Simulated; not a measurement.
**Single-point calculation of SnO**

SnO (Pm-3m, 2 atoms in the cell), computed with DFT PBEsol, scalar-relativistic, plane waves, PAW, no spin polarisation.

Figures and captions count atoms from 1; the log counts them from 0 in places.

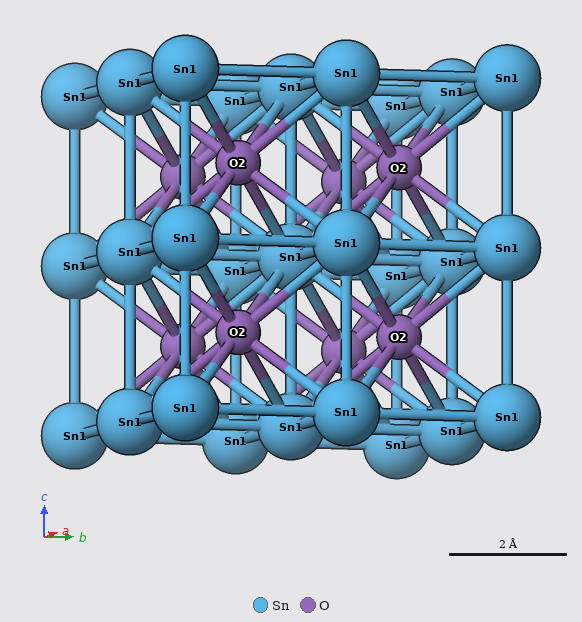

Figure 1. The structure (ball-and-stick view of the cell of the calculation, repeated 2 × 2 × 2, seen at an oblique angle; atoms are numbered from 1 in the order of the input). An atom can appear more than once, as a periodic image. Near neighbours in the periodic cell (some may lie outside the picture): Sn has 8 O at 2.52 Å and 6 Sn at 2.91 Å; O has 8 Sn at 2.52 Å.

**Input file**
```yaml
crystal:
  lattice:
    - [2.9098453567, 0.0, 0.0]
    - [0.0, 2.9098453567, 0.0]
    - [0.0, 0.0, 2.9098453567]
  atoms:
    - { symbol: Sn, position: [0.0, 0.0, 0.0] }
    - { symbol: O, position: [0.5, 0.5, 0.5] }
basis:
  ecutwfc: 420
kpoints:
  mp_grid: { grid: [6, 6, 6] }
hamiltonian:
  xc: pbesol
scf:
  occupations: { method: gaussian, width: 0.05 }
output:
  forces: true
  stress: true
  eigenvalues: true
```

Command:
```bash
dft run input.yaml --threads 1 --pin off --max-ram 1228MiB --backend cpu --events-out ev --progress --plain --runs-dir out
```

**The program's output**
```
Engine: dft, x86_64-unknown-linux-gnu
Pseudopotentials: kind: paw
Pseudopotential: Sn, paw, valence charge 14, recommended cutoff 420 eV (normal), Sn.paw
Pseudopotential: O, paw, valence charge 6, recommended cutoff 420 eV (normal), O.paw
Functional definition: PBEsol
  exchange = pbesol_x
  correlation = pbesol_c
Crystal: 2 atoms, lattice volume = 24.638 Å³
Basis set: ecut = 420 eV, 461 PW (Γ), exchange–correlation on 40×40×40 points (8 copies of the dense FFT grid, shifted against one another)
Bands: 14, of which v1, the nominal top of the filled ones, is band 10 counted from 1 (9 counted from 0)
Symmetry: 48 space group operations
Space group: Pm-3m (ITA 221), of the structure as read, at distance tolerance 2.9e-5 Å
k-points: 20 of 216
Non-local potential: Sn, projectors of the file, l = 0: 2, l = 1: 2, l = 2: 2, l = 3: 2
Non-local potential: O, projectors of the file, l = 0: 2, l = 1: 2, l = 2: 1
PAW form: soft (Blöchl's): semilocal exchange-correlation on the pseudo side does not see the compensation charge
PAW frozen core: Sn, regenerated for the run's functional, and the local potential with it (the file was generated under x = pbe(κ = 0.804, μ = 0.2195149727645171), c = pbe(β = 0.06672455060314922))
PAW frozen core: O, regenerated for the run's functional, and the local potential with it (the file was generated under x = pbe(κ = 0.804, μ = 0.2195149727645171), c = pbe(β = 0.06672455060314922))
PAW one-centre angular grid: Sn, 590 points (default); XC on 64 Gauss nodes
PAW one-centre angular grid: O, 110 points (default); XC on 64 Gauss nodes
Initial density: superposition of atomic densities (neutral atoms: chi_scale 0, normalization atom), corrected by the library's trained network
Initial wavefunctions: pseudopotential atomic-orbital guess
Functional: x = pbesol(κ = 0.804, μ = 0.12345679012345678), c = pbesol(β = 0.046)
SCF iter   1: F=—  HF=-6508.859320 eV  |F-HF|=—  |Δ(HF+E_count)|=         —  Δρ=9.98e-3  dr2=1.51e-2  ethr=1.77e-3  ⟨swp⟩=5.5  Hψ=1405  notcnv=0
preconditioner: auto → none  [insulator: Δε(μ)=0.201 eV  Ē_g=21.164 eV  σ=0.050 eV  W_gap=0.83  n_scr=6 (ndim 8)  ℏωp=33.5 eV  f_vac=0.000  D(μ)=0.79/eV (n_scr^D=6)  ε∞_Penn≈3.5]
SCF iter   2: F=—  HF=-6508.852765 eV  |F-HF|=—  |Δ(HF+E_count)|=   6.55e-3  Δρ=3.12e-3  dr2=1.54e-3  ethr=7.53e-5  ⟨swp⟩=2.2  Hψ=608  notcnv=0
SCF iter   3: F=—  HF=-6508.852487 eV  |F-HF|=—  |Δ(HF+E_count)|=   2.78e-4  Δρ=3.97e-4  dr2=1.77e-5  ethr=7.72e-6  ⟨swp⟩=2.3  Hψ=377  notcnv=0
SCF iter   4: F=—  HF=-6508.852431 eV  |F-HF|=—  |Δ(HF+E_count)|=   5.59e-5  Δρ=1.04e-4  dr2=1.04e-6  ethr=8.86e-8  ⟨swp⟩=1.6  Hψ=294  notcnv=0
iter 5 did not close the SCF: its close was put off for the readings that it lacked (scf_convergence_deferred on its scf_iter line)
SCF iter   5: F=-6508.852432 eV  HF=-6508.852432 eV  |F-HF|=3.71e-10  |Δ(HF+E_count)|=   7.67e-7  Δρ=3.41e-6  dr2=1.02e-9  ethr=5.18e-9  ⟨swp⟩=1.7  Hψ=328  notcnv=0
SCF iter   6: F=-6508.852432 eV  HF=-6508.852432 eV  |F-HF|=3.00e-11  |Δ(HF+E_count)|=  5.18e-11  Δρ=4.26e-7  dr2=3.51e-11  ethr=5.12e-12  ⟨swp⟩=1.4  Hψ=862  notcnv=0
SCF 1 converged in 6 iterations: F = -6508.852432 eV  dr2 = 3.51e-11
  greatest PAW one-centre occupation: 0.993 electrons in one spin orbital (limit 2), on the Sn atom at site 0 (counted from 0), in its partial waves of l = 2
```

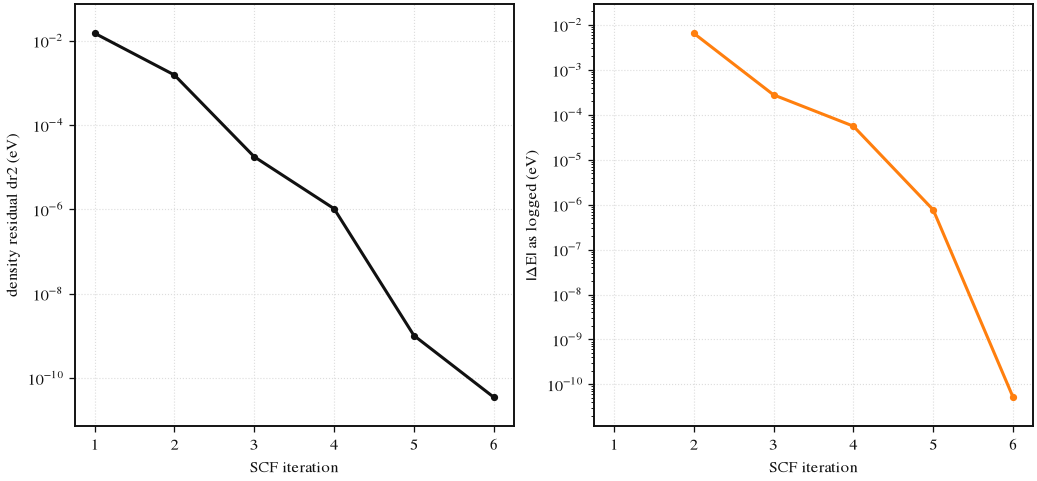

Figure 2. Convergence of the self-consistent field: density residual dr2 and size of the energy change against the SCF iteration. The residual falls at every step.

```
SCF converged after 6 iterations
Free energy (F): -6508.852432 eV
Harris-Foulkes:  -6508.852432 eV  (|F-HF|=3.00e-11)
Internal energy: -6508.851451 eV  (E = F + TS)
E sigma→0 (E₀):  -6508.851941 eV
Entropy (-TS):   -0.000982 eV (-0.491 meV/atom)
Fermi energy:    15.379368 eV
--- Per-component energies (eV) ---
  E_band       = 16.481055
  E_kinetic    = 365.797798
  E_local      = -734.349477  (includes V_loc(G=0)·N_el)
  E_nonlocal   = 17.720446
  E_hartree    = 472.981261
  E_xc         = -456.293231
  E_vxc        = -195.467558  (∫ρ·V_xc dr)
  E_paw        = -4212.966706  (= ΣΔE_a)
  E_vpaw       = -383.184837  (= ΣTr[D̂ρ^β])
  E_aug_tail   = 0.002356  (compensation charges beyond the density's cutoff)
  E_ewald      = -1962.064026
  E_core_change = 0.320128  (= ΣΔE_core)
  E_smearing   = -0.000982  (= −TS)
  E_closure    = 0.000000  (closes the sum)
  Σ components = -6508.852432   (vs F -6508.852432, Δ=0.00e0)
--- Forces (eV/Å), atoms counted from 1 ---
  atom   1  Sn    -0.00000000    -0.00000000     0.00000000
  atom   2  O      0.00000000    -0.00000000     0.00000000
  max |Σ_I F_I| component: 1.01e-29 eV/Å
--- Stress (GPa, compression-positive) ---
       28.982831       0.000000       0.000000
        0.000000      28.982831       0.000000
        0.000000       0.000000      28.982831
  P = ⅓ Tr σ = 28.9828 GPa (289.828 kbar)
--- Band table (eV; the first three rows and the last of 20) ---
  k-point 0: bands = ["-6.7287", "-6.7287", "-6.0727", "-6.0727", "-6.0727", "-4.5449", "7.8649", "11.7431", "11.7431", "11.7431", "23.5438", "23.5438", "25.0223", "25.0223"]
  k-point 1: bands = ["-6.7196", "-6.6135", "-6.1197", "-6.1197", "-6.0688", "-4.2923", "7.0418", "11.9774", "11.9774", "12.1893", "21.0354", "23.8629", "24.7253", "24.7253"]
  k-point 2: bands = ["-6.7013", "-6.3852", "-6.2122", "-6.2122", "-6.0610", "-3.7039", "5.5667", "12.4838", "12.4838", "13.2056", "18.0403", "23.9617", "23.9617", "24.8149"]
  k-point 19: bands = ["-6.4892", "-6.4892", "-6.4892", "-5.9057", "-5.9057", "-2.1846", "10.7861", "10.7861", "10.7861", "14.7906", "14.7906", "14.7906", "15.5668", "29.1993"]
```

**Key numbers**

```json
{"quantity": "outcome", "value": "converged"}
{"quantity": "space group (tolerance 0.01 Å)", "value": "Pm-3m (221)"}
{"quantity": "electrons treated", "value": "20"}
{"quantity": "free energy", "value": "−6508.8524 eV"}
{"quantity": "Fermi energy", "value": "15.379 eV"}
{"quantity": "gap on the k-point mesh", "value": "none (metallic)"}
{"quantity": "pressure", "value": "28.98 GPa"}
{"quantity": "largest force (length of the vector)", "value": "under 0.001 eV/Å"}
{"quantity": "hardware", "value": "1 thread of Intel Xeon (Granite Rapids), 160 GiB of memory available, shared host"}
{"quantity": "peak memory", "value": "0.32 GiB"}
```

The cell is under a pressure of 29 GPa at this level, so it is not at its equilibrium volume.

Cost: the PBEsol single point behind this (2 atoms in its input) took 0.47 s (wall time) on one thread of Intel Xeon 6975P-C (Granite Rapids). The machine was shared, so the time is rough. The program was a development build.
